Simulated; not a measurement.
# Bands, cutoff and cost in G0W0 for Zr2CO2/Zr2CO2 (MXene bilayer)

Aim: see how the G0W0 gap of Zr2CO2/Zr2CO2 (MXene bilayer) on LDA moves with empty bands and screening cutoff, and what each rung costs.

Method: G0W0 on LDA, plane waves, PAW; PAW set soft_1.

### Step 1. Starting point

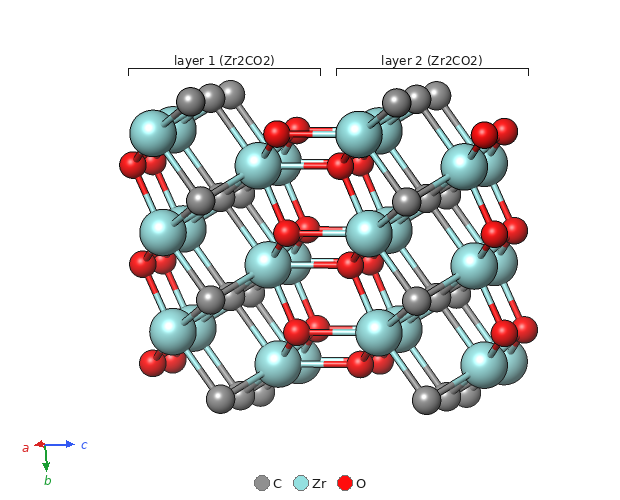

Start, viewed from the side, with the c axis across the page; carbon grey, zirconium light teal, oxygen red. 2×3×1 cells are drawn. Some periodic images of atoms are drawn too.

The cell holds 10 atoms: 2 C, 4 Zr and 4 O. Its edges and angles: a = 3.313 Å, b = 3.313 Å, c = 44.100 Å, α = 90.0°, β = 90.0°, γ = 120.0°. Regions: layer 1 (Zr2CO2), 5 atoms (1 C, 2 Zr and 2 O); layer 2 (Zr2CO2), 5 atoms (1 C, 2 Zr and 2 O). Vacuum lies along c.

The structure was relaxed with LDA. The runs that relaxed it are not among those shown. The Coulomb interaction is cut off across the vacuum.

### Step 2. 156 empty bands, screening to 30 eV

G0W0 replaces the xc potential by the self-energy, built once from these orbitals. Only a window of levels is corrected, while the sums run over the empty bands that the input names. This step takes PAW set soft_1 files.

Input file input.yaml:

```yaml
crystal:
  lattice:
    - [3.3134823961, 0.0, 0.0]
    - [-1.6567411981, 2.86955993, 0.0]
    - [0.0, 0.0, 44.1]
  atoms:
    - { symbol: C, position: [0.0, 0.0, 0.4326138314] }
    - { symbol: Zr, position: [0.3333333333, 0.6666666667, 0.4638190082] }
    - { symbol: Zr, position: [0.6666666667, 0.3333333333, 0.4014638174] }
    - { symbol: O, position: [0.6666666667, 0.3333333333, 0.4825166756] }
    - { symbol: O, position: [0.3333333333, 0.6666666667, 0.3817450274] }
    - { symbol: C, position: [0.0, 0.0, 0.5673861686] }
    - { symbol: Zr, position: [0.3333333333, 0.6666666667, 0.5985361826] }
    - { symbol: Zr, position: [0.6666666667, 0.3333333333, 0.5361809918] }
    - { symbol: O, position: [0.6666666667, 0.3333333333, 0.6182549726] }
    - { symbol: O, position: [0.3333333333, 0.6666666667, 0.5174833244] }
  periodic: [true, true, false]
kpoints:
  mp_grid: { grid: [6, 6, 1] }
hamiltonian:
  xc: lda
  pseudopotentials: { kind: paw, paw: { folder: soft_1 }, xc_functional: pbe }
scf:
  occupations: { method: fixed }
gw:
  n_empty_bands: 156
  ecut_chi: 30
  qp_bands: [v3, c3]
  qp_kpoints: band_edges
  screening: { model: contour_deformation }
```

Started as:

```sh
> dft run input.yaml --threads 8 --pin off --max-ram 17510MiB --backend cpu --events-out ev --progress --plain --runs-dir out
```

Numbers of over 12 decimals in the logs are rounded to 6 here.

Output:

```text
Engine: dft, aarch64-unknown-linux-gnu
Pseudopotentials: kind: paw
Pseudopotential: C, paw, valence charge 4, recommended cutoff 420 eV (normal), soft_1/C.paw
Pseudopotential: Zr, paw, valence charge 12, recommended cutoff 420 eV (normal), soft_1/Zr.paw
Pseudopotential: O, paw, valence charge 6, recommended cutoff 420 eV (normal), soft_1/O.paw
Functional definition: SPW92
  exchange = slater_x
  correlation = pw_c
Crystal: 10 atoms, lattice volume = 419.313 Å³
Basis set: ecut = 420 eV, 8307 PW (Γ)
Bands: 50, of which v1, the nominal top of the filled ones, is band 40 counted from 1 (39 counted from 0)
Symmetry: 12 space group operations
Space group: P-3m1 (ITA 164), of the structure as read, at distance tolerance 7.5e-5 Å
k-points: 7 of 36
Non-local potential: C, projectors of the file, l = 0: 2, l = 1: 2, l = 2: 1
Non-local potential: Zr, projectors of the file, l = 0: 3, l = 1: 2, l = 2: 2, l = 3: 1
Non-local potential: O, projectors of the file, l = 0: 2, l = 1: 2, l = 2: 1
PAW form: soft (Blöchl's): semilocal exchange-correlation on the pseudo side does not see the compensation charge
PAW frozen core: C, regenerated for the run's functional, and the local potential with it (the file was generated under x = pbe(κ = 0.804, μ = 0.219515), c = pbe(β = 0.066725))
PAW frozen core: Zr, regenerated for the run's functional, and the local potential with it (the file was generated under x = pbe(κ = 0.804, μ = 0.219515), c = pbe(β = 0.066725))
PAW frozen core: O, regenerated for the run's functional, and the local potential with it (the file was generated under x = pbe(κ = 0.804, μ = 0.219515), c = pbe(β = 0.066725))
PAW one-centre angular grid: C, 110 points (default); XC on 64 Gauss nodes
PAW one-centre angular grid: Zr, 590 points (default); XC on 64 Gauss nodes
PAW one-centre angular grid: O, 110 points (default); XC on 64 Gauss nodes
Initial density: superposition of atomic densities (neutral atoms: chi_scale 0, normalization atom)
Initial wavefunctions: pseudopotential atomic-orbital guess
Functional: x = slater, c = lda
SCF iter   1: F=—  HF=-19042.381035 eV  |F-HF|=—  |Δ(HF+E_count)|=         —  Δρ=9.27e-2  dr2=4.60e1  ethr=3.10e-3  ⟨swp⟩=7.3  Hψ=1891  notcnv=0  defer=54
preconditioner: auto → Resta (q_TF=auto, 2.070 Å⁻¹)  ε∞=1.8  [insulator: Δε(μ)=2.994 eV  Ē_g=17.552 eV  n_scr=28 (ndim 8)  ℏωp=15.4 eV  f_vac=0.686  ε∞_Penn≈1.8  vacuum switching on, ρ_ref=2.2e-2 e/Å³]
SCF iter   2: F=—  HF=-19032.342551 eV  |F-HF|=—  |Δ(HF+E_count)|=    1.00e1  Δρ=5.51e-2  dr2=9.82e0  ethr=3.10e-3  ⟨swp⟩=5.1  Hψ=1191  notcnv=0  defer=54
SCF iter   3: F=—  HF=-19030.098593 eV  |F-HF|=—  |Δ(HF+E_count)|=    2.24e0  Δρ=1.37e-2  dr2=6.11e-1  ethr=3.10e-3  ⟨swp⟩=3.3  Hψ=784  notcnv=0  defer=50
SCF iter   4: F=—  HF=-19030.098153 eV  |F-HF|=—  |Δ(HF+E_count)|=   4.41e-4  Δρ=1.18e-2  dr2=8.33e-1  ethr=7.64e-4  ⟨swp⟩=4.4  Hψ=811  notcnv=0  defer=56
SCF iter   5: F=—  HF=-19029.952179 eV  |F-HF|=—  |Δ(HF+E_count)|=   1.46e-1  Δρ=2.44e-3  dr2=2.90e-2  ethr=7.64e-4  ⟨swp⟩=3.0  Hψ=548  notcnv=0  defer=56
SCF iter   6: F=—  HF=-19029.948060 eV  |F-HF|=—  |Δ(HF+E_count)|=   4.12e-3  Δρ=9.98e-4  dr2=6.46e-3  ethr=3.63e-5  ⟨swp⟩=3.3  Hψ=675  notcnv=0  defer=56
SCF iter   7: F=—  HF=-19029.947765 eV  |F-HF|=—  |Δ(HF+E_count)|=   2.95e-4  Δρ=5.59e-4  dr2=3.94e-3  ethr=8.07e-6  ⟨swp⟩=4.1  Hψ=666  notcnv=0  defer=56
SCF iter   8: F=—  HF=-19029.947471 eV  |F-HF|=—  |Δ(HF+E_count)|=   2.93e-4  Δρ=3.54e-4  dr2=4.47e-4  ethr=4.93e-6  ⟨swp⟩=2.9  Hψ=469  notcnv=0  defer=56
SCF iter   9: F=—  HF=-19029.947453 eV  |F-HF|=—  |Δ(HF+E_count)|=   1.88e-5  Δρ=1.45e-4  dr2=8.85e-5  ethr=5.59e-7  ⟨swp⟩=3.1  Hψ=688  notcnv=0  defer=56
SCF iter  10: F=—  HF=-19029.947437 eV  |F-HF|=—  |Δ(HF+E_count)|=   1.58e-5  Δρ=3.60e-5  dr2=4.49e-6  ethr=1.11e-7  ⟨swp⟩=3.3  Hψ=651  notcnv=0  defer=56
SCF iter  11: F=—  HF=-19029.947437 eV  |F-HF|=—  |Δ(HF+E_count)|=   6.07e-7  Δρ=1.11e-5  dr2=2.35e-7  ethr=5.61e-9  ⟨swp⟩=2.9  Hψ=691  notcnv=0  defer=56
SCF iter  12: F=-19029.947437 eV  HF=-19029.947437 eV  |F-HF|=1.64e-8  |Δ(HF+E_count)|=   5.10e-8  Δρ=2.68e-6  dr2=3.14e-8  ethr=1.25e-10  ⟨swp⟩=21.0  Hψ=2065  notcnv=0
SCF 1 converged in 12 iterations: F = -19029.947437 eV  dr2 = 3.14e-8
  greatest PAW one-centre occupation: 0.994 electrons in one spin orbital (limit 2), on the Zr atom at site 7 (counted from 0), in its partial waves of l = 0
NSCF: frozen V_eff on 7 k-points
G₀W₀ screening: q 1/7
[... further progress lines ...]
SCF converged after 12 iterations
Free energy (F): -19029.947437 eV
Harris-Foulkes:  -19029.947437 eV  (|F-HF|=1.64e-8)
Internal energy: -19029.947437 eV  (E = F + TS)
E sigma→0 (E₀):  -19029.947437 eV
Fermi energy:    -5.442171 eV
--- Per-component energies (eV) ---
  E_band       = -1779.082946
  E_kinetic    = 2119.539670
  E_local      = -434868.508395  (includes V_loc(G=0)·N_el)
  E_nonlocal   = 572.436598
  E_hartree    = 216097.763637
  E_xc         = -996.834468
  E_vxc        = -1217.313721  (∫ρ·V_xc dr)
  E_paw        = -12224.732368  (= ΣΔE_a)
  E_vpaw       = -580.753446  (= ΣTr[D̂ρ^β])
  E_aug_tail   = 0.003080  (compensation charges beyond the density's cutoff)
  E_ewald      = 210268.389857
  E_core_change = 1.994952  (= ΣΔE_core)
  E_smearing   = -0.000000  (= −TS)
  E_closure    = 0.000000  (closes the sum)
  Σ components = -19029.947437   (vs F -19029.947437, Δ=0.00e0)
--- Band table (eV; the first three rows and the last of 7) ---
  k-point 0: bands = [... 36 lower, -5.4648, -5.4648, -5.4422, -5.4422, -3.7973, -3.7973, -3.5825, -3.5825, ... 6 higher]
  k-point 1: bands = [... 36 lower, -6.3532, -6.2757, -6.2005, -6.0630, -3.9670, -3.8150, -2.9567, -2.8332, ... 6 higher]
  k-point 2: bands = [... 36 lower, -6.8270, -6.6641, -6.5505, -6.4758, -4.4007, -3.9700, -2.1464, -2.1118, ... 6 higher]
  k-point 6: bands = [... 36 lower, -7.7113, -7.6613, -7.5387, -7.5387, -3.6097, -3.4240, -2.5215, -2.5215, ... 6 higher]
--- G₀W₀: contour deformation, 7 samples at zero and on the imaginary axis and 2 off it, 36 q-points, 156 empty bands' worth ---
  eigenvalues of the whole cell's RPA ε∞ on this k-mesh (on a slab, of 1 + 4πα/V) = 1.2408, 4.9199, 4.9199; static W/v taken at q = 0 is 0.367815
  bands read: the sum over 196 bands ends inside a degenerate multiplet in 1 slot, whose members it reads at an even weight; the widest, k=0: bands 196 to 197 (counted from 1) at 1/2 each
  gw.qp_kpoints: band_edges: 5 of 7 stored k-points solved, in 1 pass; an edge of the gap read off the rows below is read off those points alone
    valence top: of the k-points left out ik 4 came nearest to being solved in a further pass, in band 40 (counted from 1, as in the quasiparticle table): it holds the edge there only if its correction is more favourable than any solved in that band by at least 0.875 eV; those differ by 0.318 eV
    conduction bottom: of the k-points left out ik 4 came nearest to being solved in a further pass, in band 41 (counted from 1, as in the quasiparticle table): it holds the edge there only if its correction is more favourable than any solved in that band by at least 0.781 eV; those differ by 0.264 eV
  `?` marks the rows in doubt; gw_qp.tsv's column doubts and the gw_qp event give each row's grounds
    ik  band        ε_KS         Σx   Σc(E_QP)       V_xc       Z   E_QP_lin       E_QP  E_QP is
     0    38     -5.4648   -18.3981     2.1182   -16.9005  0.7498    -4.8522    -4.8442  root
     0    39     -5.4422   -18.4995     2.1442   -16.9750  0.7500    -4.8303    -4.8224  root
     0    40     -5.4422   -18.4995     2.1442   -16.9750  0.7500    -4.8303    -4.8224  root
     0    41     -3.7973   -11.0479    -4.3837   -16.8924  0.7593    -2.2237    -2.3364  root ?
     0    42     -3.7973   -11.0479    -4.3837   -16.8924  0.7593    -2.2237    -2.3364  root ?
     0    43     -3.5825   -11.2483    -4.4333   -17.1515  0.7555    -1.9864    -2.1126  root ?
     1    38     -6.2757   -17.6006     1.9704   -16.2418  0.7434    -5.6733    -5.6641  root
     1    39     -6.2005   -20.0084     2.9619   -17.4179  0.7428    -5.8327    -5.8292  root
     1    40     -6.0630   -17.9364     2.0139   -16.5397  0.7465    -5.4542    -5.4458  root
     1    41     -3.9670   -11.1675    -4.1257   -16.6340  0.7596    -2.5398    -2.6262  root
     1    42     -3.8150   -11.5077    -4.0129   -16.8406  0.7576    -2.4092    -2.4950  root
     1    43     -2.9567   -11.3228    -4.6489   -17.4513  0.7471    -1.3401    -1.4771  root ?
     2    38     -6.6641   -18.0151     2.3602   -16.2084  0.7385    -6.1185    -6.1107  root
     2    39     -6.5505   -18.1851     2.3741   -16.3636  0.7404    -6.0054    -5.9979  root
     2    40     -6.4758   -19.7622     2.8979   -17.2879  0.7409    -6.0567    -6.0522  root
     2    41     -4.4007   -11.9324    -3.6207   -16.7932  0.7613    -3.0965    -3.1607  root
     2    42     -3.9700   -12.5158    -3.5737   -17.3275  0.7544    -2.6570    -2.7320  root
     2    43     -2.1464   -10.9101    -5.0112   -17.3994  0.7299    -0.5717    -0.6684  root
     3    38     -6.6340   -19.9974     3.0311   -17.3805  0.7382    -6.2244    -6.2198  root
     3    39     -6.5622   -18.8117     2.6184   -16.6954  0.7398    -6.0665    -6.0601  root
     3    40     -6.5342   -18.5810     2.5681   -16.5309  0.7398    -6.0230    -6.0162  root
     3    41     -4.6337   -12.1122    -3.4359   -16.7448  0.7624    -3.3833    -3.4370  root
     3    42     -4.0356   -12.6909    -3.5103   -17.4123  0.7528    -2.7499    -2.8244  root
     3    43     -2.1939   -10.9202    -5.0599   -17.4574  0.7275    -0.6233    -0.7167  root
     6    38     -7.6613   -18.0848     2.9351   -15.6154  0.7196    -7.2032    -7.1956  root
     6    39     -7.5387   -20.1788     3.3591   -17.1217  0.7175    -7.2399    -7.2367  root
     6    40     -7.5387   -20.1788     3.3591   -17.1217  0.7175    -7.2399    -7.2367  root
     6    41     -3.6097   -11.3636    -4.4573   -17.2371  0.7567    -2.0856    -2.1934  root ?
     6    42     -3.4240   -11.2978    -4.6452   -17.3888  0.7519    -1.8524    -1.9782  root ?
     6    43     -2.5215   -10.1356    -4.9869   -16.5705  0.7365    -0.9404    -1.0735  root ?
```

Run time: 36 s. Hardware: 8 threads of Arm Neoverse V2, shared host; peak memory 2 GiB; 4.5 min of CPU time.

Reading the cycles: dr2 is the Hartree energy of the density residual (eV), the measure of convergence; HF is the Harris–Foulkes estimate of the energy, which meets the free energy F at convergence.

Numbers from this step:

```
bands summed                                 : 196
plane waves in the screening matrix          : 189
q-points in the mesh                         : 36
G0W0 gap on the mesh                         : 1.385 eV
k of the valence top                         : 0, 0, 0
k of the conduction bottom                   : 0, -0.5, 0
starting gap on the mesh                     : 0.8085 eV
Z at the valence top                         : 0.7500
Z at the conduction bottom                   : 0.7624
least direct G0W0 gap on the computed points : 2.486 eV
```

The gap on the mesh goes from 0.81 eV to 1.39 eV, a correction of +0.58 eV. Between the two edge states, bare exchange in place of the xc potential would open the gap by 6.16 eV, and correlation takes back 5.58 eV.

### Step 3. 388 empty bands, screening to 55 eV

Another rung: the empty bands reach about as high as the screening cutoff, so the two stay in balance.

Changes to input.yaml since step 2:

```diff
@@ -24,5 +24,6 @@
   occupations: { method: fixed }
+  convergence: { dr2_threshold: 1.0e-10 }
 gw:
-  n_empty_bands: 156
-  ecut_chi: 30
+  n_empty_bands: 388
+  ecut_chi: 55.0
   qp_bands: [v3, c3]
```

Output:

```text
[...]
Crystal: 10 atoms, lattice volume = 419.313 Å³
Basis set: ecut = 420 eV, 8307 PW (Γ)
Bands: 50, of which v1, the nominal top of the filled ones, is band 40 counted from 1 (39 counted from 0)
[... 1 set-up line as in the run before ...]
[...]
k-points: 7 of 36
[...]
SCF iter   1: F=—  HF=-19042.381035 eV  |F-HF|=—  |Δ(HF+E_count)|=         —  Δρ=9.27e-2  dr2=4.60e1  ethr=3.10e-3  ⟨swp⟩=7.3  Hψ=1891  notcnv=0  defer=54
[...]
SCF iter  16: F=-19029.947437 eV  HF=-19029.947437 eV  |F-HF|=6.37e-10  |Δ(HF+E_count)|=  2.18e-10  Δρ=3.78e-8  dr2=4.01e-12  ethr=1.00e-12  ⟨swp⟩=20.3  Hψ=1806  notcnv=0
SCF 1 converged in 16 iterations: F = -19029.947437 eV  dr2 = 4.01e-12
[...]
NSCF: frozen V_eff on 7 k-points
G₀W₀ screening: q 1/7
[... further progress lines ...]
SCF converged after 16 iterations
Free energy (F): -19029.947437 eV
[...]
Internal energy: -19029.947437 eV  (E = F + TS)
E sigma→0 (E₀):  -19029.947437 eV
Fermi energy:    -5.442050 eV
[...]
--- Band table (eV; the first three rows and the last of 7) ---
  k-point 0: bands = [... 36 lower, -5.4647, -5.4647, -5.4421, -5.4421, -3.7972, -3.7972, -3.5823, -3.5823, ... 6 higher]
  k-point 1: bands = [... 36 lower, -6.3530, -6.2756, -6.2004, -6.0629, -3.9668, -3.8149, -2.9566, -2.8331, ... 6 higher]
  k-point 2: bands = [... 36 lower, -6.8269, -6.6640, -6.5504, -6.4757, -4.4006, -3.9698, -2.1463, -2.1116, ... 6 higher]
  k-point 6: bands = [... 36 lower, -7.7112, -7.6612, -7.5386, -7.5386, -3.6096, -3.4238, -2.5214, -2.5214, ... 6 higher]
[...]
0    38     -5.4647   -18.3981     1.8411   -16.9005  0.7387    -5.1238    -5.1212  root
     0    39     -5.4421   -18.4995     1.8697   -16.9750  0.7388    -5.0995    -5.0969  root
     0    40     -5.4421   -18.4995     1.8697   -16.9750  0.7388    -5.0995    -5.0969  root
     0    41     -3.7972   -11.0478    -4.6998   -16.8924  0.7529    -2.5972    -2.6524  root
     0    42     -3.7972   -11.0478    -4.6998   -16.8924  0.7529    -2.5972    -2.6524  root
     0    43     -3.5823   -11.2482    -4.7394   -17.1515  0.7486    -2.3566    -2.4185  root
     1    38     -6.2756   -17.6006     1.6610   -16.2418  0.7341    -5.9759    -5.9733  root
     1    39     -6.2004   -20.0085     2.7840   -17.4179  0.7315    -6.0080    -6.0070  root
[...]
6    40     -7.5386   -20.1788     3.1798   -17.1216  0.7067    -7.4165    -7.4159  root
     6    41     -3.6096   -11.3635    -4.6995   -17.2371  0.7491    -2.3731    -2.4355  root
     6    42     -3.4238   -11.2978    -4.9011   -17.3888  0.7442    -2.1642    -2.2339  root
     6    43     -2.5214   -10.1356    -5.2835   -16.5704  0.7301    -1.3002    -1.3701  root
```

The job ended after 1.8 min (8 threads; peak memory 4.8 GiB).

Numbers from this step:

| Quantity | Value |
| --- | --- |
| bands summed | 428 |
| plane waves in the screening matrix | 329 |
| q-points in the mesh | 36 |
| G0W0 gap on the mesh | 1.451 eV |
| k of the valence top | 0, 0, 0 |
| k of the conduction bottom | 0, -0.5, 0 |
| starting gap on the mesh | 0.8085 eV |
| Z at the valence top | 0.7388 |
| Z at the conduction bottom | 0.7541 |
| least direct G0W0 gap on the computed points | 2.444 eV |

Against the run with 6×6×1 mesh, 156 empty bands, screening to 30 eV, PAW set soft_1 files, the gap moves by +0.07 eV.

### Step 4. Side by side

Times are wall times on 8 threads of Arm Neoverse V2, shared host, good to a factor of about two.

```
 mesh           files            frequency  bands summed  cutoff (eV)  start (eV)  G0W0 (eV)     time  host memory (GiB)
6×6×1  PAW set soft_1  contour deformation           196           30       0.809      1.385     36 s                2.0
6×6×1  PAW set soft_1  contour deformation           428           55       0.809      1.451  1.8 min                4.8
```

The parts of the quasiparticle energy at the two band edges (eV; QP = start + Σx + Σc − Vxc):

```
      run               edge  start      Σx     Σc     Vxc     Z     QP
196 bands        valence top  -5.44  -18.50   2.14  -16.98  0.75  -4.82
196 bands  conduction bottom  -4.63  -12.11  -3.44  -16.74  0.76  -3.44
428 bands        valence top  -5.44  -18.50   1.87  -16.98  0.74  -5.10
428 bands  conduction bottom  -4.63  -12.11  -3.65  -16.74  0.75  -3.65
```

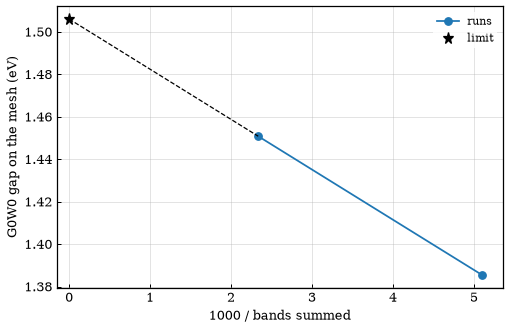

The gap against one over the number of bands; the dashed line carries the two highest rungs to the limit.

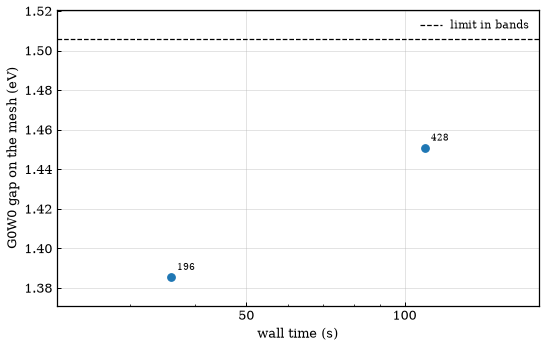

Result against wall time.

### Step 5. Summary of results

| Property | Result |
| --- | --- |
| 196 bands, 30 eV | 1.385 eV |
| 428 bands, 55 eV | 1.451 eV |
| estimated limit in bands and cutoff | 1.51 eV |
| mesh and start | 6×6×1, LDA |

**Reading.** A line in one over the bands through the two rungs gives 1.51 eV, +0.06 eV from the top rung; with two points alone it is an unchecked estimate. The rungs stand 0.12 eV (196 bands) and 0.06 eV (428 bands) from it. From 196 to 428 bands the gap moves by +0.07 eV while the time grows 3.0-fold. Σc changes by −0.27 eV at the valence top and −0.21 eV at the conduction bottom, so the levels themselves move more than the gap between them. Here neighbouring layers have come within bonding distance, so this is no stack of separate sheets. The mesh in the plane is coarse for a sheet; gap and any exciton binding can still move on denser ones. The many-body steps are scalar-relativistic: spin-orbit coupling is not in them.

[Paths, hosts, dates, memory and timing lines, banners, echoed tables and standing remarks are left out of the program output.]

[Logs are printed without paths, hosts, clocks, repeated set-up lines and the standing remarks that a program may print on its own settings, such as how far it seeks lower states.]

[Runs of the session that timed out or met a known fault of the program may be left out.]

[Cells called generated may have been cut or substituted from an entry of the Crystallography Open Database or the Materials Project.]

[Hosts, paths, dates, database ids (printed as entryN), source tags and the programs' standing remarks are cut or masked in the printed files.]
